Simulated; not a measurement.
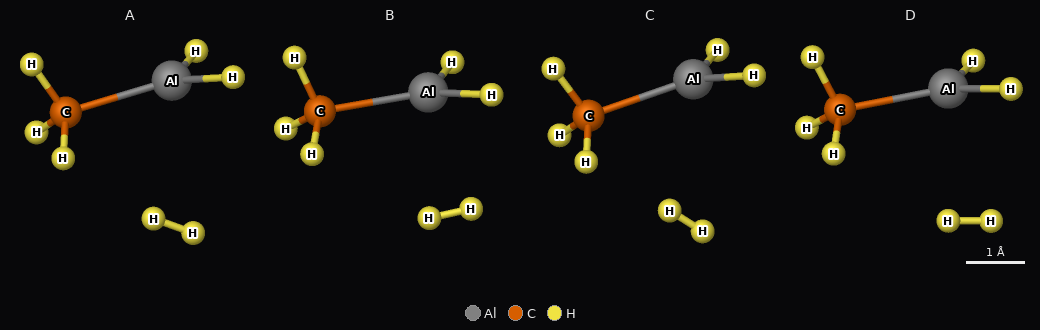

4 geometries from one relaxation of CH₇Al, in shuffled order. The picture is a ball-and-stick view, seen at a tilt.

The run was meant to prepare an end point of a later path (reaction) calculation, from a guessed geometry; whether the relaxed structure still is that end point isn't judged here.

Level of theory: RKS PBE0/cc-pVDZ. (no spin polarisation; force threshold 0.03 eV/Å; at most 50 steps)

> Order the frames from highest to lowest energy.

C, A, D, B. They are steps 0, 1, 3, 8, at +0.170 eV, +0.081 eV, +0.023 eV relative to the last. Over 6 accepted moves (8 points after the start) the energy falls by 0.170 eV. The largest force component goes from 1.3 to 0.013 eV/Å. The line search rejected the trial steps at points 5, 7 of the run, counted from 0. An H atom moves most after the best rigid fit: 0.64 Å. Largest moves by element: H 0.64 Å, Al 0.25 Å, C 0.18 Å. Near-neighbour distances that change, for instance: Al–H 2.755 → 2.271 Å, Al–H 2.378 → 2.254 Å, H–H 0.723 → 0.770 Å.

Limits of the set-up: the start holds two separate molecules, 2.3 Å apart at their closest, whose relative position is a soft coordinate and is computed without a dispersion correction.

Cost: the PBE0/cc-pVDZ relaxation behind this (9 atoms in its input) took 11 s (wall time) on one thread of Intel Xeon 6975P-C (Granite Rapids), with a peak memory of 0.14 GiB. Command: `dft run input.yaml --threads 1 --pin off --max-ram 2048MiB --backend cpu --events-out ev --progress --plain --runs-dir out`. The host was shared, so the time is rough. The program was a development build.
